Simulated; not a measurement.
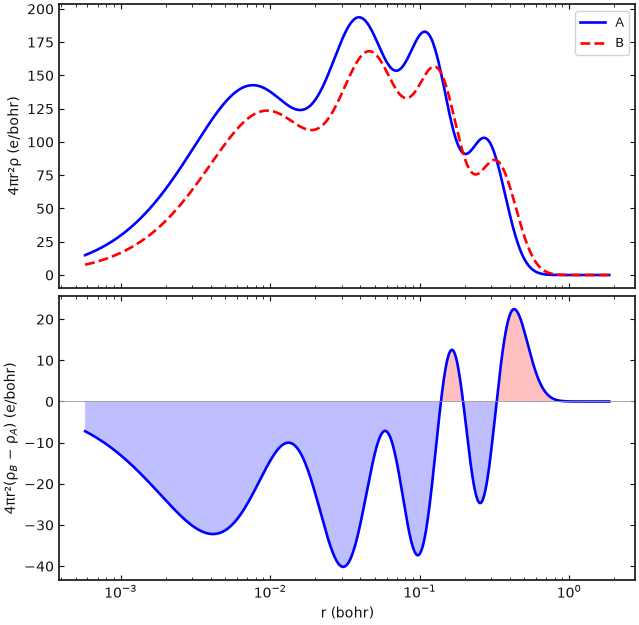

Two nuclei with the same 50 electrons, [Kr] 4d10 4f4 (high spin), were computed: Bk⁴⁷⁺; Fr³⁷⁺. Computed with the in-house radial solver: scalar-relativistic Kohn-Sham, PBEsol, spin-polarised, spherical densities, point nucleus.

The plot shows both radial densities and the radial density of run B less that of run A; on the logarithmic r axis, areas aren't charges.

Which run is A and which is B? Where does the charge move?

A is Bk⁴⁷⁺; B is Fr³⁷⁺. B holds 5.2 electrons more than A where the difference is positive (most at r = 0.43 bohr) and 5.2 electrons fewer where it is negative (most at r = 0.031 bohr), with no net change. The larger nuclear charge draws every shell in.

Of two timed runs behind this, the shorter needed 0.31 s of wall time and the longer 0.33 s, on one thread (processor not recorded).
